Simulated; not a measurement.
# HfGe: one candidate structure, part 2 of 3

Aim: relax HfGe from this start, AuCd (B19) type (Pmma, No. 51), and see where it ends.

DFT PBE, scalar-relativistic, plane waves, PAW.

### 3 Rough relaxation on the coarse mesh

input.yaml

```yaml
crystal:
  lattice:
    - [4.8030994228, 0.0, 0.0]
    - [0.0, 3.1785216769, 0.0]
    - [0.0, 0.0, 4.9040048729]
  atoms:
    - { symbol: Hf, position: [0.75, 0.0, 0.687] }
    - { symbol: Hf, position: [0.25, 0.0, 0.313] }
    - { symbol: Ge, position: [0.75, 0.5, 0.188] }
    - { symbol: Ge, position: [0.25, 0.5, 0.812] }
basis:
  ecutwfc: 420
kpoints:
  mp_grid: { grid: [4, 6, 4] }
hamiltonian:
  xc: pbe
scf:
  occupations: { method: gaussian, width: 0.1 }
  lower_state_search: "off"
output:
  forces: true
  stress: true
  eigenvalues: true
relax:
  adjacent_minimum: "off"
  f_tol: 0.04
  max_steps: 70
  cell: { stress_tol: 0.4 }
```

The log of the run:

```text
Warning: RAYON_NUM_THREADS=1 ignored (pool sized by the plan → 1); use --threads N
Engine: dft, x86_64-unknown-linux-gnu
Pseudopotentials: kind: paw
Pseudopotential: Hf, paw, valence charge 26, recommended cutoff 420 eV (normal), Hf.paw
Pseudopotential: Ge, paw, valence charge 14, recommended cutoff 420 eV (normal), Ge.paw
Functional definition: PBE
  parameter kappa = 0.804
  parameter beta = 0.06672455060314922
  exchange = pbe_x(kappa = kappa, mu = beta*pi^2/3)
  correlation = pbe_c(beta = beta)
Crystal: 4 atoms, lattice volume = 74.868 Å³
Basis set: ecut = 420 eV, 1455 PW (Γ), exchange–correlation on 72×48×72 points (8 copies of the dense FFT grid, shifted against one another)
Bands: 48, of which v1, the nominal top of the filled ones, is band 40 counted from 1 (39 counted from 0)
Symmetry: 8 space group operations
Space group: Pmma (ITA 51), of the structure as read, at distance tolerance 4.2e-5 Å
k-points: 36 of 96
Non-local potential: Hf, projectors of the file, l = 0: 3, l = 1: 2, l = 2: 2, l = 3: 3
Non-local potential: Ge, projectors of the file, l = 0: 2, l = 1: 2, l = 2: 3, l = 3: 1
PAW form: soft (Blöchl's): semilocal exchange-correlation on the pseudo side does not see the compensation charge
PAW one-centre angular grid: Hf, 590 points (default); XC on 64 Gauss nodes
PAW one-centre angular grid: Ge, 590 points (default); XC on 64 Gauss nodes
Initial density: superposition of atomic densities (neutral atoms: chi_scale 0, normalization atom), corrected by the library's trained network
Initial wavefunctions: pseudopotential atomic-orbital guess
Functional: x = pbe(κ = 0.804, μ = 0.2195149727645171), c = pbe(β = 0.06672455060314922)
SCF iter   1: F=—  HF=-40033.671209 eV  |F-HF|=—  |Δ(HF+E_count)|=         —  Δρ=3.86e-3  dr2=1.40e-2  ethr=1.77e-3  ⟨swp⟩=5.5  Hψ=5291  notcnv=0  defer=1
preconditioner: auto → Kerker (q_TF=auto, 2.759 Å⁻¹)  [metal: Δε(μ)=0.034 eV  Ē_g=19.324 eV  σ=0.100 eV  W_gap=0.19  n_scr=30 (ndim 8)  ℏωp=37.4 eV  f_vac=0.000  D(μ)=3.81/eV (n_scr^D=38)]
SCF iter   2: F=—  HF=-40033.670495 eV  |F-HF|=—  |Δ(HF+E_count)|=   7.14e-4  Δρ=2.47e-3  dr2=6.75e-3  ethr=1.74e-5  ⟨swp⟩=2.0  Hψ=2244  notcnv=0  defer=1
SCF iter   3: F=—  HF=-40033.669315 eV  |F-HF|=—  |Δ(HF+E_count)|=   1.18e-3  Δρ=3.66e-4  dr2=1.61e-4  ethr=8.43e-6  ⟨swp⟩=2.0  Hψ=1937  notcnv=0  defer=1
SCF iter   4: F=—  HF=-40033.669295 eV  |F-HF|=—  |Δ(HF+E_count)|=   2.00e-5  Δρ=1.99e-4  dr2=2.98e-5  ethr=2.02e-7  ⟨swp⟩=2.0  Hψ=3093  notcnv=0  defer=1
SCF iter   5: F=—  HF=-40033.669227 eV  |F-HF|=—  |Δ(HF+E_count)|=   6.80e-5  Δρ=6.70e-5  dr2=4.13e-6  ethr=3.72e-8  ⟨swp⟩=2.0  Hψ=3092  notcnv=0  defer=1
SCF iter   6: F=—  HF=-40033.669226 eV  |F-HF|=—  |Δ(HF+E_count)|=   1.39e-6  Δρ=3.55e-5  dr2=1.14e-6  ethr=5.16e-9  ⟨swp⟩=2.0  Hψ=2797  notcnv=0  defer=1
SCF iter   7: F=—  HF=-40033.669225 eV  |F-HF|=—  |Δ(HF+E_count)|=   5.91e-7  Δρ=1.64e-5  dr2=2.47e-7  ethr=1.42e-9  ⟨swp⟩=2.0  Hψ=3092  notcnv=0  defer=1
SCF iter   8: F=-40033.669225 eV  HF=-40033.669225 eV  |F-HF|=1.56e-8  |Δ(HF+E_count)|=   1.59e-8  Δρ=5.52e-6  dr2=2.52e-8  ethr=1.25e-10  ⟨swp⟩=7.6  Hψ=6878  notcnv=0
SCF 1 converged in 8 iterations: F = -40033.669225 eV  dr2 = 2.52e-8
relax step   1: F+E_penalty+E_count = -40033.66922489 eV  Δ(F+E_penalty+E_count) = +0.000e0 eV  max|allowed force component| = 7.329e-1 eV/Å  Δτ_max = 0.0000 Å  P = +1.108 GPa  Ω = 74.868 Å³  (8 SCF iters, dr2 threshold 1.00e-7 eV, accepted)
Crystal: 4 atoms, lattice volume = 75.734 Å³
Basis set: ecut = 420 eV, 1483 PW (Γ), exchange–correlation on 72×48×72 points (8 copies of the dense FFT grid, shifted against one another)
Initial density: handed on by an earlier stage of this run
Initial wavefunctions: those handed on with the density
iter 1 solved again at ethr=7.77e-4 eV; its pass at ethr=3.10e-3 eV (dr2=6.21e-1 eV) is discarded
SCF iter   1: F=—  HF=-40034.101425 eV  |F-HF|=—  |Δ(HF+E_count)|=         —  Δρ=1.72e-2  dr2=6.31e-1  ethr=7.77e-4  ⟨swp⟩=1.0  Hψ=8167  notcnv=0
preconditioner: auto → Kerker (q_TF=auto, 2.753 Å⁻¹)  [metal: Δε(μ)=0.040 eV  Ē_g=19.356 eV  σ=0.100 eV  W_gap=0.22  n_scr=30 (ndim 8)  ℏωp=37.2 eV  f_vac=0.000  D(μ)=2.48/eV (n_scr^D=18)]
SCF iter   2: F=—  HF=-40034.005169 eV  |F-HF|=—  |Δ(HF+E_count)|=   9.63e-2  Δρ=1.07e-2  dr2=2.70e-1  ethr=7.77e-4  ⟨swp⟩=2.0  Hψ=2017  notcnv=0
SCF iter   3: F=—  HF=-40033.937783 eV  |F-HF|=—  |Δ(HF+E_count)|=   6.74e-2  Δρ=2.41e-3  dr2=4.72e-3  ethr=3.38e-4  ⟨swp⟩=3.1  Hψ=2689  notcnv=0
SCF iter   4: F=—  HF=-40033.934293 eV  |F-HF|=—  |Δ(HF+E_count)|=   3.49e-3  Δρ=1.21e-3  dr2=1.21e-3  ethr=5.89e-6  ⟨swp⟩=2.0  Hψ=3299  notcnv=0  defer=1
SCF iter   5: F=—  HF=-40033.933619 eV  |F-HF|=—  |Δ(HF+E_count)|=   6.74e-4  Δρ=6.31e-4  dr2=4.06e-4  ethr=1.52e-6  ⟨swp⟩=2.0  Hψ=2962  notcnv=0  defer=1
SCF iter   6: F=—  HF=-40033.933471 eV  |F-HF|=—  |Δ(HF+E_count)|=   1.48e-4  Δρ=2.11e-4  dr2=5.26e-5  ethr=5.07e-7  ⟨swp⟩=2.0  Hψ=2842  notcnv=0  defer=1
SCF iter   7: F=—  HF=-40033.933451 eV  |F-HF|=—  |Δ(HF+E_count)|=   2.07e-5  Δρ=7.45e-5  dr2=4.59e-6  ethr=6.57e-8  ⟨swp⟩=2.0  Hψ=2485  notcnv=0  defer=1
SCF iter   8: F=—  HF=-40033.933450 eV  |F-HF|=—  |Δ(HF+E_count)|=   2.85e-7  Δρ=2.29e-5  dr2=4.84e-7  ethr=5.74e-9  ⟨swp⟩=2.0  Hψ=3129  notcnv=0  defer=1
SCF iter   9: F=-40033.933450 eV  HF=-40033.933450 eV  |F-HF|=3.98e-8  |Δ(HF+E_count)|=   3.04e-7  Δρ=6.05e-6  dr2=2.86e-8  ethr=5.00e-10  ⟨swp⟩=7.4  Hψ=7763  notcnv=0
SCF 2 converged in 9 iterations: F = -40033.933450 eV  dr2 = 2.86e-8
relax step   2: F+E_penalty+E_count = -40033.93345002 eV  Δ(F+E_penalty+E_count) = -2.642e-1 eV  max|allowed force component| = 5.410e-1 eV/Å  Δτ_max = 0.1171 Å  P = -0.469 GPa  Ω = 75.734 Å³  energy of the carried Pulay correction = -2.328e-4 eV  (9 SCF iters, dr2 threshold 4.00e-7 eV, accepted)
Crystal: 4 atoms, lattice volume = 74.845 Å³
Basis set: ecut = 420 eV, 1449 PW (Γ), exchange–correlation on 72×48×72 points (8 copies of the dense FFT grid, shifted against one another)
iter 1 solved again at ethr=1.26e-4 eV; its pass at ethr=3.10e-3 eV (dr2=1.01e-1 eV) is discarded
SCF iter   1: F=—  HF=-40034.065841 eV  |F-HF|=—  |Δ(HF+E_count)|=         —  Δρ=1.09e-2  dr2=1.02e-1  ethr=1.26e-4  ⟨swp⟩=1.3  Hψ=9286  notcnv=0
preconditioner: auto → Kerker (q_TF=auto, 2.759 Å⁻¹)  [metal: Δε(μ)=0.043 eV  Ē_g=19.333 eV  σ=0.100 eV  W_gap=0.24  n_scr=30 (ndim 8)  ℏωp=37.4 eV  f_vac=0.000  D(μ)=2.26/eV (n_scr^D=10)]
SCF iter   2: F=—  HF=-40034.045562 eV  |F-HF|=—  |Δ(HF+E_count)|=   2.03e-2  Δρ=6.70e-3  dr2=4.13e-2  ethr=1.26e-4  ⟨swp⟩=1.1  Hψ=1777  notcnv=0
SCF iter   3: F=—  HF=-40034.033362 eV  |F-HF|=—  |Δ(HF+E_count)|=   1.22e-2  Δρ=9.54e-4  dr2=4.76e-4  ethr=5.16e-5  ⟨swp⟩=2.0  Hψ=3170  notcnv=0
SCF iter   4: F=—  HF=-40034.033308 eV  |F-HF|=—  |Δ(HF+E_count)|=   5.39e-5  Δρ=3.99e-4  dr2=1.16e-4  ethr=5.96e-7  ⟨swp⟩=2.5  Hψ=3166  notcnv=0
SCF iter   5: F=—  HF=-40034.033287 eV  |F-HF|=—  |Δ(HF+E_count)|=   2.09e-5  Δρ=1.22e-4  dr2=1.29e-5  ethr=1.45e-7  ⟨swp⟩=2.0  Hψ=2888  notcnv=0
SCF iter   6: F=—  HF=-40034.033284 eV  |F-HF|=—  |Δ(HF+E_count)|=   2.53e-6  Δρ=4.83e-5  dr2=1.30e-6  ethr=1.61e-8  ⟨swp⟩=2.0  Hψ=3119  notcnv=0
SCF iter   7: F=—  HF=-40034.033284 eV  |F-HF|=—  |Δ(HF+E_count)|=   3.34e-7  Δρ=2.57e-5  dr2=4.06e-7  ethr=5.00e-10  ⟨swp⟩=8.1  Hψ=9363  notcnv=0
SCF iter   8: F=-40034.033284 eV  HF=-40034.033284 eV  |F-HF|=2.50e-8  |Δ(HF+E_count)|=   2.47e-7  Δρ=8.58e-6  dr2=5.61e-8  ethr=5.00e-10  ⟨swp⟩=5.0  Hψ=7315  notcnv=0
SCF 3 converged in 8 iterations: F = -40034.033284 eV  dr2 = 5.61e-8
relax step   3: F+E_penalty+E_count = -40034.03328381 eV  Δ(F+E_penalty+E_count) = -9.983e-2 eV  max|allowed force component| = 1.969e-1 eV/Å  Δτ_max = 0.0767 Å  P = +1.239 GPa  Ω = 74.845 Å³  energy of the carried Pulay correction = +6.274e-6 eV  (8 SCF iters, dr2 threshold 4.00e-7 eV, accepted)
[... 13 lines left out ...]
relax step   4: F+E_penalty+E_count = -40034.09921314 eV  Δ(F+E_penalty+E_count) = -6.593e-2 eV  max|allowed force component| = 2.731e-1 eV/Å  Δτ_max = 0.0982 Å  P = -0.057 GPa  Ω = 75.572 Å³  energy of the carried Pulay correction = -1.893e-4 eV  (8 SCF iters, dr2 threshold 4.00e-7 eV, accepted)
[... 13 lines left out ...]
relax step   5: F+E_penalty+E_count = -40034.14857200 eV  Δ(F+E_penalty+E_count) = -4.936e-2 eV  max|allowed force component| = 2.945e-1 eV/Å  Δτ_max = 0.1737 Å  P = +0.052 GPa  Ω = 75.916 Å³  energy of the carried Pulay correction = -2.813e-4 eV  (8 SCF iters, dr2 threshold 4.00e-7 eV, accepted)
[... 12 lines left out ...]
relax step   6: F+E_penalty+E_count = -40034.18022315 eV  Δ(F+E_penalty+E_count) = -3.165e-2 eV  max|allowed force component| = 3.563e-1 eV/Å  Δτ_max = 0.1449 Å  P = +1.209 GPa  Ω = 74.672 Å³  energy of the carried Pulay correction = +5.312e-5 eV  (7 SCF iters, dr2 threshold 4.00e-7 eV, accepted)
[... 12 lines left out ...]
relax step   7: F+E_penalty+E_count = -40034.21648566 eV  Δ(F+E_penalty+E_count) = -3.626e-2 eV  max|allowed force component| = 5.218e-3 eV/Å  Δτ_max = 0.0773 Å  P = +0.279 GPa  Ω = 75.164 Å³  energy of the carried Pulay correction = -7.971e-5 eV  (8 SCF iters, dr2 threshold 4.00e-7 eV, accepted)
[... 9 lines left out ...]
relax step   8: F+E_penalty+E_count = -40034.21661469 eV  Δ(F+E_penalty+E_count) = -1.290e-4 eV  max|allowed force component| = 6.101e-4 eV/Å  Δτ_max = 0.0014 Å  P = -0.053 GPa  Ω = 75.361 Å³  energy of the carried Pulay correction = -1.329e-4 eV  (5 SCF iters, dr2 threshold 4.00e-7 eV, accepted)
Basis set: ecut = 420 eV, 1449 PW (Γ), exchange–correlation on 72×40×72 points (8 copies of the dense FFT grid, shifted against one another)
Initial wavefunctions: pseudopotential atomic-orbital guess (no wavefunctions were taken with the density)
iter 1 solved again at ethr=5.08e-8 eV; its pass at ethr=3.10e-3 eV (dr2=4.06e-5 eV) is discarded
SCF iter   1: F=—  HF=-40034.212386 eV  |F-HF|=—  |Δ(HF+E_count)|=         —  Δρ=1.47e-3  dr2=3.59e-5  ethr=5.08e-8  ⟨swp⟩=3.1  Hψ=10261  notcnv=0
preconditioner: auto → Kerker (q_TF=auto, 2.756 Å⁻¹)  [metal: Δε(μ)=0.001 eV  Ē_g=19.353 eV  σ=0.100 eV  W_gap=0.01  n_scr=22 (ndim 8)  ℏωp=37.3 eV  f_vac=0.000  D(μ)=1.59/eV (n_scr^D=8)]
SCF iter   2: F=—  HF=-40034.216063 eV  |F-HF|=—  |Δ(HF+E_count)|=   3.68e-3  Δρ=7.48e-4  dr2=9.49e-6  ethr=4.49e-8  ⟨swp⟩=1.9  Hψ=1809  notcnv=0
SCF iter   3: F=—  HF=-40034.217275 eV  |F-HF|=—  |Δ(HF+E_count)|=   1.21e-3  Δρ=2.89e-5  dr2=7.02e-8  ethr=1.19e-8  ⟨swp⟩=2.1  Hψ=2695  notcnv=0
SCF iter   4: F=—  HF=-40034.217276 eV  |F-HF|=—  |Δ(HF+E_count)|=   8.52e-7  Δρ=4.49e-6  dr2=1.34e-8  ethr=8.78e-11  ⟨swp⟩=2.1  Hψ=2923  notcnv=0
SCF iter   5: F=—  HF=-40034.217276 eV  |F-HF|=—  |Δ(HF+E_count)|=   1.70e-9  Δρ=1.71e-6  dr2=2.75e-9  ethr=1.68e-11  ⟨swp⟩=2.2  Hψ=2834  notcnv=0
SCF iter   6: F=-40034.217276 eV  HF=-40034.217276 eV  |F-HF|=5.02e-10  |Δ(HF+E_count)|=  5.89e-10  Δρ=9.43e-7  dr2=7.31e-10  ethr=3.20e-12  ⟨swp⟩=4.5  Hψ=6257  notcnv=0
SCF 9 converged in 6 iterations: F = -40034.217276 eV  dr2 = 7.31e-10
relax step   9: F+E_penalty+E_count = -40034.21727599 eV  Δ(F+E_penalty+E_count) = -6.613e-4 eV  max|allowed force component| = 6.181e-4 eV/Å  Δτ_max = 0.0000 Å  P = -0.031 GPa  Ω = 75.361 Å³  stress off target by 6.77e-2 GPa  SCF on the basis re-selected at this cell (its energy is not comparable with the rows above)  (6 SCF iters)
basis re-selected at this cell: Δ(F+E_penalty+E_count) = -6.613e-4 eV, ΔP = +0.022 GPa vs the last step (what re-selecting the basis moved, of the pressure what is left beyond the Pulay correction that the steps carried, after the strain that the cell walked since its last selection, with what the two solves' SCF thresholds leave and, on support functions, any second-order correction that the steps lacked; it is no measure of the basis error at this ecutwfc). The dense FFT grid was sized anew with the basis: this SCF ran on 36×20×36 points, the steps before it on 36×24×36, so part of this shift can come from that change (see relax.cell in the input reference). This SCF's stress stands 6.77e-2 GPa from its target on what of the cell is left free (relax.cell.stress_tol is 4.00e-1 GPa) and its largest allowed force component is 6.18e-4 eV/Å (relax.f_tol is 4.00e-2 eV/Å): within both
SCF converged after 6 iterations
Free energy (F): -40034.217276 eV
Harris-Foulkes:  -40034.217276 eV  (|F-HF|=5.02e-10)
Internal energy: -40034.209316 eV  (E = F + TS)
E sigma→0 (E₀):  -40034.213296 eV
Entropy (-TS):   -0.007960 eV (-1.990 meV/atom)
Fermi energy:    17.651469 eV
--- Per-component energies (eV) ---
  E_band       = -93.864895
  E_kinetic    = 1073.397236
  E_local      = -14375.312318  (includes V_loc(G=0)·N_el)
  E_nonlocal   = -1653.150269
  E_hartree    = 6650.790812
  E_xc         = -753.087788
  E_vxc        = -664.353925  (∫ρ·V_xc dr)
  E_paw        = -17892.879887  (= ΣΔE_a)
  E_vpaw       = 2223.971427  (= ΣTr[D̂ρ^β])
  E_aug_tail   = 0.000647  (compensation charges beyond the density's cutoff)
  E_ewald      = -13083.967750
  E_smearing   = -0.007960  (= −TS)
  E_closure    = 0.000000  (closes the sum)
  Σ components = -40034.217276   (vs F -40034.217276, Δ=0.00e0)
--- Forces (eV/Å), atoms counted from 1 ---
  atom   1  Hf     0.00000000     0.00000000    -0.00051381
  atom   2  Hf     0.00000000     0.00000000     0.00051381
  atom   3  Ge     0.00000000     0.00000000    -0.00061813
  atom   4  Ge     0.00000000     0.00000000     0.00061813
  max |Σ_I F_I| component: 0.00e0 eV/Å
--- Stress (GPa, compression-positive) ---
        0.001052       0.000000       0.000000
        0.000000      -0.067711       0.000000
        0.000000       0.000000      -0.026739
  P = ⅓ Tr σ = -0.0311 GPa (-0.311 kbar)
--- Band table (eV; the first three rows and the last of 36) ---
  k-point 0: bands = ["-44.4526", "-44.4453", "-13.3068", "-13.3065", "-13.1870", "-13.1869", "-12.5180", "-12.5010", "-6.6951", "-6.6862", "-6.6005", "-6.6004", "-6.5963", "-6.5962", "-6.5757", "-6.5648", "-6.5625", "-6.5326", "5.5459", "5.5459", "5.5480", "5.5480", "5.5841", "5.5891", "5.5934", "5.5948", "5.5973", "5.5974", "5.6033", "5.6034", "5.6930", "5.7014", "5.9825", "8.1426", "14.1016", "14.1037", "15.0966", "15.8148", "15.8673", "18.0027", "18.0029", "19.8602", "21.2605", "21.2605", "21.3644", "21.7251", "22.1845", "22.2944"]
  k-point 1: bands = ["-44.4515", "-44.4464", "-13.2932", "-13.2893", "-13.2086", "-13.2046", "-12.5159", "-12.5038", "-6.6937", "-6.6874", "-6.5998", "-6.5988", "-6.5968", "-6.5959", "-6.5712", "-6.5634", "-6.5577", "-6.5366", "5.5425", "5.5449", "5.5467", "5.5481", "5.5854", "5.5903", "5.5920", "5.5943", "5.5981", "5.5982", "5.6024", "5.6025", "5.6945", "5.7004", "6.3774", "8.0434", "13.0603", "14.2027", "15.0456", "15.2325", "16.1699", "16.9057", "18.9915", "20.6057", "20.9428", "21.3092", "21.3959", "21.4916", "21.5452", "22.1244"]
  k-point 2: bands = ["-44.4489", "-44.4489", "-13.2549", "-13.2549", "-13.2472", "-13.2471", "-12.5102", "-12.5102", "-6.6905", "-6.6905", "-6.5983", "-6.5983", "-6.5962", "-6.5962", "-6.5643", "-6.5643", "-6.5468", "-6.5467", "5.5414", "5.5415", "5.5479", "5.5479", "5.5887", "5.5887", "5.5927", "5.5927", "5.6003", "5.6003", "5.6003", "5.6003", "5.6977", "5.6977", "7.3268", "7.3278", "13.3205", "13.3206", "14.5553", "14.5574", "16.6831", "16.6839", "20.5457", "20.5500", "20.7756", "20.7761", "21.1638", "21.1652", "21.7428", "21.7435"]
  k-point 35: bands = ["-44.3892", "-44.3892", "-13.4274", "-13.4274", "-13.2028", "-13.2028", "-13.0705", "-13.0705", "-6.6494", "-6.6494", "-6.6424", "-6.6424", "-6.5715", "-6.5715", "-6.5655", "-6.5655", "-6.5395", "-6.5395", "5.5390", "5.5390", "5.5612", "5.5612", "5.5661", "5.5661", "5.5673", "5.5673", "5.6078", "5.6078", "5.6562", "5.6562", "5.6662", "5.6662", "9.9178", "9.9178", "13.9910", "13.9910", "15.7174", "15.7174", "16.2120", "16.2120", "17.9748", "17.9748", "18.9732", "18.9732", "20.5018", "20.5018", "20.9125", "20.9125"]
--- Relaxed structure (8 steps of the walk, 8 accepted, 1 SCFs on fresh bases) ---
  F+E_penalty+E_count = -40034.21727599 eV   max|allowed force component| = 6.181e-4 eV/Å   (the final SCF, on the basis selected at the relaxed cell)
  cell:  # Å, volume = 75.3613 Å³
    - [5.092376981158359, 0.0, 0.0]
    - [0.0, 2.90533896240915, 0.0]
    - [0.0, 0.0, 5.093674406952619]
  atoms:
    - { symbol: Hf, position: [0.7499999999999999, 0.0, 0.7500496729095049] }
    - { symbol: Hf, position: [0.25, 0.0, 0.24995032709049506] }
    - { symbol: Ge, position: [0.7499999999999999, 0.49999999999999994, 0.2500636387379191] }
    - { symbol: Ge, position: [0.25, 0.49999999999999994, 0.7499363612620807] }
```

Run time: 85 s. Hardware: 1 thread of an x86-64 CPU, shared host; peak memory 0.5 GiB.

Relaxation path:

```csv
step,E - E(step 1) (eV/cell),largest force component (eV/Å),pressure (GPa),volume (Å³)
1,0.0000,0.7329,1.11,74.87
2,-0.2642,0.5410,-0.47,75.73
3,-0.3641,0.1969,1.24,74.85
4,-0.4300,0.2731,-0.06,75.57
5,-0.4793,0.2945,0.05,75.92
6,-0.5110,0.3563,1.21,74.67
7,-0.5473,0.0052,0.28,75.16
8,-0.5474,0.0006,-0.05,75.36
9,-0.5481,0.0006,-0.03,75.36
```

Step 1 is the start. Step 9 repeats the geometry before it on a plane-wave basis chosen anew for that cell, so its energy need not be comparable with the rows above.

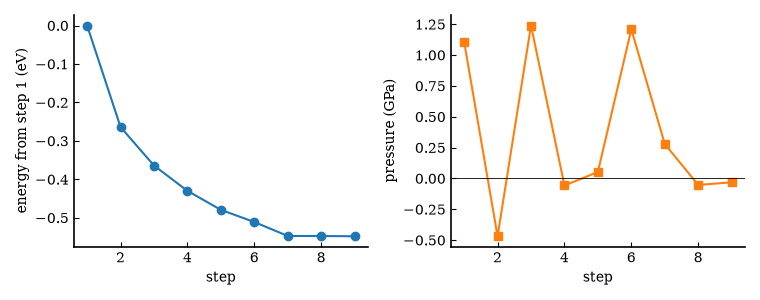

Energy and pressure along the relaxation.

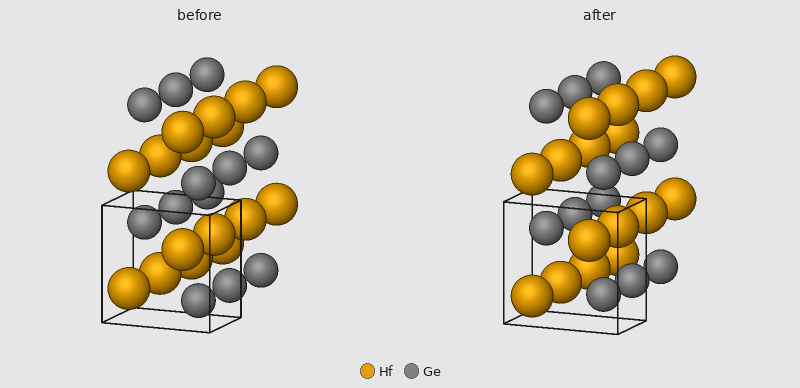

Before and after, at one scale.

|  | before | after | change |
| --- | --- | --- | --- |
| a (Å) | 4.803 | 5.092 | +6.0 % |
| b (Å) | 3.179 | 2.905 | -8.6 % |
| c (Å) | 4.904 | 5.094 | +3.9 % |
| volume (Å³/atom) | 18.72 | 18.84 | +0.7 % |
| shortest distance (Å) | 2.918 | 2.905 | -0.4 % |
| space group (0.01 Å) | Pmma | P4/mmm | changed |

Forces and stress were held to the start's 8 operations: a distortion of lower symmetry was not tested.

(Continued in part 3 of 3.)
